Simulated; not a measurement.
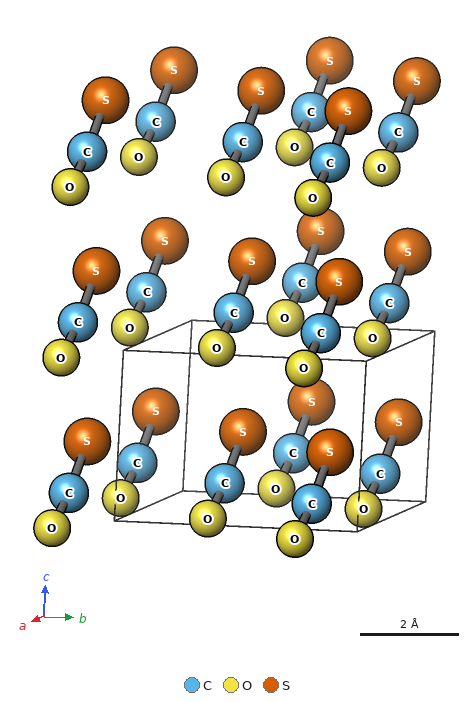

The starting structure (ball-and-stick view of the cell 2 times as large as that of the calculation, set on its symmetry axes, repeated 2 × 1 × 3, seen slightly off an axis).

**Run report: CSO, geometry relaxation (part 1 of 2)**

The run: geometry relaxation of CSO (3 atoms in the cell). Method and program: DFT r2SCAN+D3(BJ), scalar-relativistic, plane waves, PAW, no spin polarisation.

**What the program printed**
```
Warning: the engine holds no damping parameters fitted to this dispersion correction and functional, so the run takes those fitted to r2scan beside the three-body term, which d3bj leaves out (hamiltonian.dispersion, under Limitations)
Engine: dft, x86_64-unknown-linux-gnu
Pseudopotentials: kind: paw
Pseudopotential: C, paw, valence charge 4, recommended cutoff 500 eV (meta_gga), C.paw
Pseudopotential: O, paw, valence charge 6, recommended cutoff 500 eV (meta_gga), O.paw
Pseudopotential: S, paw, valence charge 6, recommended cutoff 500 eV (meta_gga), S.paw
Functional definition: r2SCAN
  parameter k0 = 0.174
  parameter k1 = 0.065
  parameter a1 = 4.9479
  exchange = r2scan_x(k0 = k0, k1 = k1, a1 = a1)
  correlation = r2scan_c
Crystal: 3 atoms, lattice volume = 42.265 Å³
Basis set: ecut = 500 eV, 1093 PW (Γ), exchange–correlation on 108×108×108 points (64 copies of the dense FFT grid, shifted against one another)
Bands: 12, of which v1, the nominal top of the filled ones, is band 8 counted from 1 (7 counted from 0)
Symmetry: 2 space group operations
Space group: Cm (ITA 8), of the structure as read, at distance tolerance 3.5e-5 Å
k-points: 68 of 216 (time reversal used)
Non-local potential: C, projectors of the file, l = 0: 2, l = 1: 2, l = 2: 1
Non-local potential: O, projectors of the file, l = 0: 2, l = 1: 2, l = 2: 1
Non-local potential: S, projectors of the file, l = 0: 2, l = 1: 2, l = 2: 2
PAW form: soft (Blöchl's): semilocal exchange-correlation on the pseudo side does not see the compensation charge
PAW frozen core: C, regenerated for the run's functional (the file was generated under x = pbe(κ = 0.804, μ = 0.2195149727645171), c = pbe(β = 0.06672455060314922))
PAW frozen core: O, regenerated for the run's functional (the file was generated under x = pbe(κ = 0.804, μ = 0.2195149727645171), c = pbe(β = 0.06672455060314922))
PAW frozen core: S, regenerated for the run's functional (the file was generated under x = pbe(κ = 0.804, μ = 0.2195149727645171), c = pbe(β = 0.06672455060314922))
PAW one-centre angular grid: C, 302 points (default); XC on 239 of its mesh's 2573 points in the sphere
PAW one-centre angular grid: O, 302 points (default); XC on 160 Gauss nodes
PAW one-centre angular grid: S, 302 points (default); XC on 160 Gauss nodes
Initial density: superposition of atomic densities (neutral atoms: chi_scale 0, normalization atom), corrected by the library's trained network
Initial wavefunctions: pseudopotential atomic-orbital guess
Functional: x = r2scan, c = r2scan; τ floored in thin density (d = 2e-4 eV/Å³)
SCF iter   1: F=—  HF=-1723.851712 eV  |F-HF|=—  |Δ(HF+E_count)|=         —  Δρ=9.44e-3  dr2=2.93e-2  dr2_τ=2.45e-1  ethr=1.77e-3  ⟨swp⟩=5.4  Hψ=5449  notcnv=0
preconditioner: auto → none  [insulator: Δε(μ)=1.894 eV  Ē_g=14.307 eV  σ=0.100 eV  W_gap=1.00  n_scr=6 (ndim 8)  ℏωp=22.8 eV  f_vac=0.013  D(μ)=0.00/eV (n_scr^D=0)  ε∞_Penn≈3.6]
SCF iter   2: F=—  HF=-1723.874107 eV  |F-HF|=—  |Δ(HF+E_count)|=   2.24e-2  Δρ=7.38e-3  dr2=1.73e-2  dr2_τ=3.38e-3  ethr=1.83e-4  ⟨swp⟩=2.0  Hψ=2176  notcnv=0
SCF iter   3: F=—  HF=-1723.870323 eV  |F-HF|=—  |Δ(HF+E_count)|=   3.78e-3  Δρ=3.04e-3  dr2=1.81e-3  dr2_τ=1.42e-4  ethr=1.08e-4  ⟨swp⟩=2.4  Hψ=1344  notcnv=0
SCF iter   4: F=—  HF=-1723.869456 eV  |F-HF|=—  |Δ(HF+E_count)|=   8.67e-4  Δρ=1.33e-3  dr2=9.00e-4  dr2_τ=8.23e-5  ethr=1.13e-5  ⟨swp⟩=2.4  Hψ=1283  notcnv=0
SCF iter   5: F=—  HF=-1723.869269 eV  |F-HF|=—  |Δ(HF+E_count)|=   1.87e-4  Δρ=3.26e-4  dr2=4.25e-5  dr2_τ=1.94e-6  ethr=5.63e-6  ⟨swp⟩=2.0  Hψ=1191  notcnv=0
SCF iter   6: F=—  HF=-1723.869265 eV  |F-HF|=—  |Δ(HF+E_count)|=   4.28e-6  Δρ=1.25e-4  dr2=5.47e-6  dr2_τ=5.37e-7  ethr=2.66e-7  ⟨swp⟩=2.6  Hψ=1234  notcnv=0
SCF iter   7: F=—  HF=-1723.869265 eV  |F-HF|=—  |Δ(HF+E_count)|=   5.37e-8  Δρ=3.27e-5  dr2=4.25e-7  dr2_τ=2.01e-8  ethr=3.42e-8  ⟨swp⟩=2.1  Hψ=1229  notcnv=0
SCF iter   8: F=-1723.869265 eV  HF=-1723.869265 eV  |F-HF|=2.75e-9  |Δ(HF+E_count)|=   4.39e-8  Δρ=3.95e-6  dr2=3.45e-9  dr2_τ=3.06e-10  ethr=6.25e-10  ⟨swp⟩=6.0  Hψ=4255  notcnv=0
SCF 1 converged in 8 iterations: F = -1723.869265 eV  dr2 = 3.45e-9
  greatest PAW one-centre occupation: 0.900 electrons in one spin orbital (limit 2), on the S atom at site 2 (counted from 0), in its partial waves of l = 0
relax step   1: F+E_penalty+E_count = -1723.86926514 eV  Δ(F+E_penalty+E_count) = +0.000e0 eV  max|allowed force component| = 6.094e0 eV/Å  Δτ_max = 0.0000 Å  P = -0.095 GPa  Ω = 42.265 Å³  (8 SCF iters, dr2 threshold 1.00e-7 eV, accepted)
Crystal: 3 atoms, lattice volume = 42.775 Å³
Basis set: ecut = 500 eV, 1099 PW (Γ), exchange–correlation on 108×108×108 points (64 copies of the dense FFT grid, shifted against one another)
Initial density: handed on by an earlier stage of this run
Initial wavefunctions: those handed on with the density
iter 1 solved again at ethr=3.95e-4 eV; its pass at ethr=3.10e-3 eV (dr2=6.32e-2 eV) is discarded
SCF iter   1: F=—  HF=-1724.463163 eV  |F-HF|=—  |Δ(HF+E_count)|=         —  Δρ=1.81e-2  dr2=6.38e-2  dr2_τ=1.57e-1  ethr=3.95e-4  ⟨swp⟩=1.0  Hψ=6856  notcnv=0
preconditioner: auto → none  [insulator: Δε(μ)=3.021 eV  Ē_g=12.740 eV  σ=0.100 eV  W_gap=1.00  n_scr=6 (ndim 8)  ℏωp=21.2 eV  f_vac=0.003  D(μ)=0.00/eV (n_scr^D=0)  ε∞_Penn≈3.8]
SCF iter   2: F=—  HF=-1724.516304 eV  |F-HF|=—  |Δ(HF+E_count)|=   5.31e-2  Δρ=7.72e-3  dr2=8.98e-3  dr2_τ=8.73e-4  ethr=3.95e-4  ⟨swp⟩=2.6  Hψ=1620  notcnv=0
SCF iter   3: F=—  HF=-1724.517354 eV  |F-HF|=—  |Δ(HF+E_count)|=   1.05e-3  Δρ=3.03e-3  dr2=4.28e-3  dr2_τ=4.12e-4  ethr=5.61e-5  ⟨swp⟩=2.1  Hψ=1303  notcnv=0
SCF iter   4: F=—  HF=-1724.516544 eV  |F-HF|=—  |Δ(HF+E_count)|=   8.09e-4  Δρ=8.89e-4  dr2=1.75e-4  dr2_τ=2.90e-5  ethr=2.68e-5  ⟨swp⟩=2.2  Hψ=1303  notcnv=0
SCF iter   5: F=—  HF=-1724.516587 eV  |F-HF|=—  |Δ(HF+E_count)|=   4.29e-5  Δρ=4.53e-4  dr2=6.63e-5  dr2_τ=1.02e-5  ethr=1.10e-6  ⟨swp⟩=2.1  Hψ=1271  notcnv=0
SCF iter   6: F=—  HF=-1724.516576 eV  |F-HF|=—  |Δ(HF+E_count)|=   1.12e-5  Δρ=1.03e-4  dr2=1.49e-6  dr2_τ=2.08e-7  ethr=4.14e-7  ⟨swp⟩=2.6  Hψ=1351  notcnv=0
SCF iter   7: F=-1724.516578 eV  HF=-1724.516577 eV  |F-HF|=7.00e-8  |Δ(HF+E_count)|=   1.39e-6  Δρ=2.79e-5  dr2=1.18e-7  dr2_τ=1.35e-8  ethr=1.87e-9  ⟨swp⟩=6.8  Hψ=4480  notcnv=0
SCF 2 converged in 7 iterations: F = -1724.516578 eV  dr2 = 1.18e-7
  greatest PAW one-centre occupation: 0.898 electrons in one spin orbital (limit 2), on the S atom at site 2 (counted from 0), in its partial waves of l = 0
relax step   2: F+E_penalty+E_count = -1724.51657754 eV  Δ(F+E_penalty+E_count) = -6.473e-1 eV  max|allowed force component| = 3.033e0 eV/Å  Δτ_max = 0.0639 Å  P = +7.068 GPa  Ω = 42.775 Å³  energy of the carried Pulay correction = -1.526e-4 eV  (7 SCF iters, dr2 threshold 3.00e-7 eV, accepted)
Crystal: 3 atoms, lattice volume = 41.838 Å³
Basis set: ecut = 500 eV, 1061 PW (Γ), exchange–correlation on 108×108×108 points (64 copies of the dense FFT grid, shifted against one another)
iter 1 solved again at ethr=3.76e-4 eV; its pass at ethr=3.10e-3 eV (dr2=6.01e-2 eV) is discarded
SCF iter   1: F=—  HF=-1724.684340 eV  |F-HF|=—  |Δ(HF+E_count)|=         —  Δρ=1.79e-2  dr2=6.08e-2  dr2_τ=1.60e-1  ethr=3.76e-4  ⟨swp⟩=1.2  Hψ=6740  notcnv=0
preconditioner: auto → none  [insulator: Δε(μ)=3.792 eV  Ē_g=13.184 eV  σ=0.100 eV  W_gap=1.00  n_scr=6 (ndim 8)  ℏωp=21.5 eV  f_vac=0.000  D(μ)=0.00/eV (n_scr^D=0)  ε∞_Penn≈3.7]
SCF iter   2: F=—  HF=-1724.637967 eV  |F-HF|=—  |Δ(HF+E_count)|=   4.64e-2  Δρ=7.52e-3  dr2=7.81e-3  dr2_τ=7.91e-4  ethr=3.76e-4  ⟨swp⟩=2.1  Hψ=1604  notcnv=0
SCF iter   3: F=—  HF=-1724.638178 eV  |F-HF|=—  |Δ(HF+E_count)|=   2.12e-4  Δρ=2.61e-3  dr2=2.77e-3  dr2_τ=3.33e-4  ethr=4.88e-5  ⟨swp⟩=2.0  Hψ=1219  notcnv=0
SCF iter   4: F=—  HF=-1724.637636 eV  |F-HF|=—  |Δ(HF+E_count)|=   5.42e-4  Δρ=7.65e-4  dr2=8.77e-5  dr2_τ=1.96e-5  ethr=1.73e-5  ⟨swp⟩=2.7  Hψ=1405  notcnv=0
SCF iter   5: F=—  HF=-1724.637668 eV  |F-HF|=—  |Δ(HF+E_count)|=   3.21e-5  Δρ=1.57e-4  dr2=3.60e-6  dr2_τ=5.82e-7  ethr=5.48e-7  ⟨swp⟩=2.2  Hψ=1368  notcnv=0
SCF iter   6: F=—  HF=-1724.637671 eV  |F-HF|=—  |Δ(HF+E_count)|=   2.47e-6  Δρ=7.31e-5  dr2=2.07e-6  dr2_τ=2.37e-7  ethr=2.25e-8  ⟨swp⟩=2.0  Hψ=1349  notcnv=0
SCF iter   7: F=-1724.637671 eV  HF=-1724.637671 eV  |F-HF|=4.63e-8  |Δ(HF+E_count)|=   2.39e-7  Δρ=2.04e-5  dr2=6.51e-8  dr2_τ=8.01e-9  ethr=1.87e-9  ⟨swp⟩=3.2  Hψ=3536  notcnv=0
SCF 3 converged in 7 iterations: F = -1724.637671 eV  dr2 = 6.51e-8
relax step   3: F+E_penalty+E_count = -1724.63767055 eV  Δ(F+E_penalty+E_count) = -1.211e-1 eV  max|allowed force component| = 2.154e0 eV/Å  Δτ_max = 0.0577 Å  P = +16.306 GPa  Ω = 41.838 Å³  energy of the carried Pulay correction = +1.289e-4 eV  (7 SCF iters, dr2 threshold 3.00e-7 eV, accepted)
Crystal: 3 atoms, lattice volume = 41.756 Å³
Basis set: ecut = 500 eV, 1071 PW (Γ), exchange–correlation on 108×108×108 points (64 copies of the dense FFT grid, shifted against one another)
iter 1 solved again at ethr=1.60e-4 eV; its pass at ethr=3.10e-3 eV (dr2=2.56e-2 eV) is discarded
SCF iter   1: F=—  HF=-1724.790013 eV  |F-HF|=—  |Δ(HF+E_count)|=         —  Δρ=9.67e-3  dr2=2.53e-2  dr2_τ=1.22e-1  ethr=1.60e-4  ⟨swp⟩=1.9  Hψ=6591  notcnv=0
preconditioner: auto → none  [insulator: Δε(μ)=3.904 eV  Ē_g=13.075 eV  σ=0.100 eV  W_gap=1.00  n_scr=6 (ndim 8)  ℏωp=21.5 eV  f_vac=0.000  D(μ)=0.00/eV (n_scr^D=0)  ε∞_Penn≈3.7]
SCF iter   2: F=—  HF=-1724.767444 eV  |F-HF|=—  |Δ(HF+E_count)|=   2.26e-2  Δρ=4.70e-3  dr2=7.19e-3  dr2_τ=1.15e-3  ethr=1.58e-4  ⟨swp⟩=2.0  Hψ=1571  notcnv=0
SCF iter   3: F=—  HF=-1724.766538 eV  |F-HF|=—  |Δ(HF+E_count)|=   9.06e-4  Δρ=2.91e-3  dr2=8.86e-4  dr2_τ=1.38e-4  ethr=4.49e-5  ⟨swp⟩=2.2  Hψ=1302  notcnv=0
SCF iter   4: F=—  HF=-1724.767167 eV  |F-HF|=—  |Δ(HF+E_count)|=   6.29e-4  Δρ=9.59e-4  dr2=3.15e-4  dr2_τ=3.77e-5  ethr=5.53e-6  ⟨swp⟩=2.3  Hψ=1342  notcnv=0
SCF iter   5: F=—  HF=-1724.767119 eV  |F-HF|=—  |Δ(HF+E_count)|=   4.86e-5  Δρ=1.89e-4  dr2=6.03e-6  dr2_τ=9.26e-7  ethr=1.97e-6  ⟨swp⟩=2.7  Hψ=1367  notcnv=0
SCF iter   6: F=—  HF=-1724.767122 eV  |F-HF|=—  |Δ(HF+E_count)|=   3.51e-6  Δρ=5.90e-5  dr2=6.40e-7  dr2_τ=1.04e-7  ethr=3.77e-8  ⟨swp⟩=2.1  Hψ=1312  notcnv=0
SCF iter   7: F=-1724.767122 eV  HF=-1724.767122 eV  |F-HF|=3.14e-9  |Δ(HF+E_count)|=   4.54e-7  Δρ=1.02e-5  dr2=1.41e-8  dr2_τ=1.97e-9  ethr=1.87e-9  ⟨swp⟩=6.2  Hψ=4402  notcnv=0
SCF 4 converged in 7 iterations: F = -1724.767122 eV  dr2 = 1.41e-8
relax step   4: F+E_penalty+E_count = -1724.76712249 eV  Δ(F+E_penalty+E_count) = -1.295e-1 eV  max|allowed force component| = 9.664e-1 eV/Å  Δτ_max = 0.0564 Å  P = +12.753 GPa  Ω = 41.756 Å³  energy of the carried Pulay correction = +1.537e-4 eV  (7 SCF iters, dr2 threshold 3.00e-7 eV, accepted)
Crystal: 3 atoms, lattice volume = 40.408 Å³
Basis set: ecut = 500 eV, 1047 PW (Γ), exchange–correlation on 108×108×108 points (64 copies of the dense FFT grid, shifted against one another)
iter 1 solved again at ethr=1.46e-4 eV; its pass at ethr=3.10e-3 eV (dr2=2.34e-2 eV) is discarded
SCF iter   1: F=—  HF=-1724.780149 eV  |F-HF|=—  |Δ(HF+E_count)|=         —  Δρ=1.20e-2  dr2=2.32e-2  dr2_τ=2.27e-1  ethr=1.46e-4  ⟨swp⟩=2.0  Hψ=6728  notcnv=0
preconditioner: auto → none  [insulator: Δε(μ)=3.870 eV  Ē_g=13.203 eV  σ=0.100 eV  W_gap=1.00  n_scr=6 (ndim 8)  ℏωp=21.9 eV  f_vac=0.000  D(μ)=0.00/eV (n_scr^D=0)  ε∞_Penn≈3.7]
SCF iter   2: F=—  HF=-1724.720770 eV  |F-HF|=—  |Δ(HF+E_count)|=   5.94e-2  Δρ=5.93e-3  dr2=5.44e-3  dr2_τ=8.16e-4  ethr=1.45e-4  ⟨swp⟩=2.0  Hψ=1632  notcnv=0
SCF iter   3: F=—  HF=-1724.721227 eV  |F-HF|=—  |Δ(HF+E_count)|=   4.57e-4  Δρ=3.25e-3  dr2=1.45e-3  dr2_τ=2.35e-4  ethr=3.40e-5  ⟨swp⟩=2.7  Hψ=1349  notcnv=0
SCF iter   4: F=—  HF=-1724.721510 eV  |F-HF|=—  |Δ(HF+E_count)|=   2.84e-4  Δρ=5.24e-4  dr2=8.47e-5  dr2_τ=1.60e-5  ethr=9.03e-6  ⟨swp⟩=2.0  Hψ=1275  notcnv=0
SCF iter   5: F=—  HF=-1724.721517 eV  |F-HF|=—  |Δ(HF+E_count)|=   7.08e-6  Δρ=3.39e-4  dr2=3.38e-5  dr2_τ=5.07e-6  ethr=5.29e-7  ⟨swp⟩=2.0  Hψ=1339  notcnv=0
SCF iter   6: F=—  HF=-1724.721511 eV  |F-HF|=—  |Δ(HF+E_count)|=   5.99e-6  Δρ=9.38e-5  dr2=1.88e-6  dr2_τ=7.65e-8  ethr=2.12e-7  ⟨swp⟩=2.1  Hψ=1335  notcnv=0
SCF iter   7: F=-1724.721512 eV  HF=-1724.721512 eV  |F-HF|=3.13e-9  |Δ(HF+E_count)|=   4.18e-7  Δρ=1.35e-5  dr2=3.39e-8  dr2_τ=1.82e-9  ethr=1.87e-9  ⟨swp⟩=6.3  Hψ=4510  notcnv=0
SCF 5 converged in 7 iterations: F = -1724.721512 eV  dr2 = 3.39e-8
  greatest PAW one-centre occupation: 0.901 electrons in one spin orbital (limit 2), on the S atom at site 2 (counted from 0), in its partial waves of l = 0
relax step   5: F+E_penalty+E_count = -1724.72151181 eV  Δ(F+E_penalty+E_count) = +4.561e-2 eV  max|allowed force component| = 1.143e0 eV/Å  Δτ_max = 0.0867 Å  P = +14.968 GPa  Ω = 40.408 Å³  energy of the carried Pulay correction = +5.706e-4 eV  (7 SCF iters, dr2 threshold 3.00e-7 eV, accepted)
Crystal: 3 atoms, lattice volume = 40.946 Å³
Basis set: ecut = 500 eV, 1059 PW (Γ), exchange–correlation on 108×108×108 points (64 copies of the dense FFT grid, shifted against one another)
iter 1 solved again at ethr=4.57e-5 eV; its pass at ethr=3.10e-3 eV (dr2=7.31e-3 eV) is discarded
SCF iter   1: F=—  HF=-1724.764540 eV  |F-HF|=—  |Δ(HF+E_count)|=         —  Δρ=5.86e-3  dr2=7.38e-3  dr2_τ=7.07e-2  ethr=4.57e-5  ⟨swp⟩=2.1  Hψ=6693  notcnv=0
preconditioner: auto → none  [insulator: Δε(μ)=3.916 eV  Ē_g=13.040 eV  σ=0.100 eV  W_gap=1.00  n_scr=6 (ndim 8)  ℏωp=21.7 eV  f_vac=0.000  D(μ)=0.00/eV (n_scr^D=0)  ε∞_Penn≈3.8]
SCF iter   2: F=—  HF=-1724.778860 eV  |F-HF|=—  |Δ(HF+E_count)|=   1.43e-2  Δρ=2.63e-3  dr2=1.14e-3  dr2_τ=8.29e-5  ethr=4.57e-5  ⟨swp⟩=2.0  Hψ=1632  notcnv=0
SCF iter   3: F=—  HF=-1724.778948 eV  |F-HF|=—  |Δ(HF+E_count)|=   8.74e-5  Δρ=1.02e-3  dr2=4.65e-4  dr2_τ=5.88e-5  ethr=7.14e-6  ⟨swp⟩=2.8  Hψ=1346  notcnv=0
SCF iter   4: F=—  HF=-1724.778851 eV  |F-HF|=—  |Δ(HF+E_count)|=   9.70e-5  Δρ=3.27e-4  dr2=1.79e-5  dr2_τ=2.37e-6  ethr=2.91e-6  ⟨swp⟩=2.8  Hψ=1434  notcnv=0
SCF iter   5: F=—  HF=-1724.778854 eV  |F-HF|=—  |Δ(HF+E_count)|=   3.52e-6  Δρ=7.07e-5  dr2=6.25e-7  dr2_τ=1.38e-7  ethr=1.12e-7  ⟨swp⟩=2.4  Hψ=1242  notcnv=0
SCF iter   6: F=-1724.778855 eV  HF=-1724.778855 eV  |F-HF|=8.53e-9  |Δ(HF+E_count)|=   4.80e-7  Δρ=1.47e-5  dr2=3.62e-8  dr2_τ=4.52e-9  ethr=1.87e-9  ⟨swp⟩=6.2  Hψ=4390  notcnv=0
SCF 6 converged in 6 iterations: F = -1724.778855 eV  dr2 = 3.62e-8
relax step   6: F+E_penalty+E_count = -1724.77885489 eV  Δ(F+E_penalty+E_count) = -5.734e-2 eV  max|allowed force component| = 3.010e-2 eV/Å  Δτ_max = 0.0342 Å  P = +10.926 GPa  Ω = 40.946 Å³  energy of the carried Pulay correction = +4.028e-4 eV  (6 SCF iters, dr2 threshold 3.00e-7 eV, accepted)
Basis set: ecut = 500 eV, 1059 PW (Γ), exchange–correlation on 108×108×100 points (64 copies of the dense FFT grid, shifted against one another)
Initial wavefunctions: pseudopotential atomic-orbital guess (no wavefunctions were taken with the density)
iter 1 solved again at ethr=2.05e-6 eV; its pass at ethr=3.10e-3 eV (dr2=3.27e-4 eV) is discarded
SCF iter   1: F=—  HF=-1724.783564 eV  |F-HF|=—  |Δ(HF+E_count)|=         —  Δρ=6.73e-4  dr2=1.77e-5  dr2_τ=7.54e-5  ethr=2.05e-6  ⟨swp⟩=3.1  Hψ=7900  notcnv=0
preconditioner: auto → none  [insulator: Δε(μ)=3.924 eV  Ē_g=13.060 eV  σ=0.100 eV  W_gap=1.00  n_scr=6 (ndim 8)  ℏωp=21.7 eV  f_vac=0.000  D(μ)=0.00/eV (n_scr^D=0)  ε∞_Penn≈3.8]
SCF iter   2: F=—  HF=-1724.783841 eV  |F-HF|=—  |Δ(HF+E_count)|=   2.77e-4  Δρ=3.40e-4  dr2=5.42e-6  dr2_τ=1.57e-5  ethr=1.10e-7  ⟨swp⟩=2.0  Hψ=1354  notcnv=0
SCF iter   3: F=—  HF=-1724.783908 eV  |F-HF|=—  |Δ(HF+E_count)|=   6.73e-5  Δρ=1.58e-4  dr2=8.17e-6  dr2_τ=1.47e-6  ethr=3.39e-8  ⟨swp⟩=2.0  Hψ=1360  notcnv=0
SCF iter   4: F=—  HF=-1724.783909 eV  |F-HF|=—  |Δ(HF+E_count)|=   1.26e-6  Δρ=1.97e-5  dr2=3.21e-8  dr2_τ=3.06e-8  ethr=3.39e-8  ⟨swp⟩=2.4  Hψ=1371  notcnv=0
SCF iter   5: F=—  HF=-1724.783909 eV  |F-HF|=—  |Δ(HF+E_count)|=   3.34e-7  Δρ=5.98e-6  dr2=6.48e-9  dr2_τ=1.52e-9  ethr=2.01e-10  ⟨swp⟩=2.0  Hψ=1357  notcnv=0
SCF iter   6: F=—  HF=-1724.783909 eV  |F-HF|=—  |Δ(HF+E_count)|=   4.62e-9  Δρ=2.41e-6  dr2=1.47e-9  dr2_τ=3.17e-10  ethr=4.05e-11  ⟨swp⟩=2.0  Hψ=1247  notcnv=0
SCF iter   7: F=-1724.783909 eV  HF=-1724.783909 eV  |F-HF|=7.62e-11  |Δ(HF+E_count)|=  4.86e-10  Δρ=5.08e-7  dr2=2.83e-11  dr2_τ=1.37e-11  ethr=6.75e-12  ⟨swp⟩=4.9  Hψ=2946  notcnv=0
SCF 7 converged in 7 iterations: F = -1724.783909 eV  dr2 = 2.83e-11
relax step   7: F+E_penalty+E_count = -1724.78390905 eV  Δ(F+E_penalty+E_count) = -5.054e-3 eV  max|allowed force component| = 3.033e-2 eV/Å  Δτ_max = 0.0000 Å  P = +11.150 GPa  Ω = 40.946 Å³  stress off target by 7.88e-1 GPa  SCF on the basis re-selected at this cell (its energy is not comparable with the rows above)  (7 SCF iters)
basis re-selected at this cell: Δ(F+E_penalty+E_count) = -5.054e-3 eV, ΔP = +0.224 GPa vs the last step (what re-selecting the basis moved, of the pressure what is left beyond the Pulay correction that the steps carried, after the strain that the cell walked since its last selection, with what the two solves' SCF thresholds leave and, on support functions, any second-order correction that the steps lacked; it is no measure of the basis error at this ecutwfc). The dense FFT grid was sized anew with the basis: this SCF ran on 27×27×25 points, the steps before it on 27×27×27, so part of this shift can come from that change (see relax.cell in the input reference). This SCF's stress stands 7.88e-1 GPa from its target on what of the cell is left free (relax.cell.stress_tol is 3.00e-1 GPa) and its largest allowed force component is 3.03e-2 eV/Å (relax.f_tol is 5.00e-2 eV/Å): not within both, so this SCF does not close the relaxation
```

Time and hardware: the r2SCAN+D3(BJ) cell relaxation behind this (3 atoms in its input) took 19 s of wall time on 4 threads of Intel Xeon Platinum 8375C (Ice Lake), with a peak memory of 0.52 GiB. Command: `dft run input.yaml --threads 4 --pin off --max-ram 10240MiB --backend cpu --events-out ev --progress --plain --runs-dir out`. The host was shared, so the time is rough. The program was a development build.
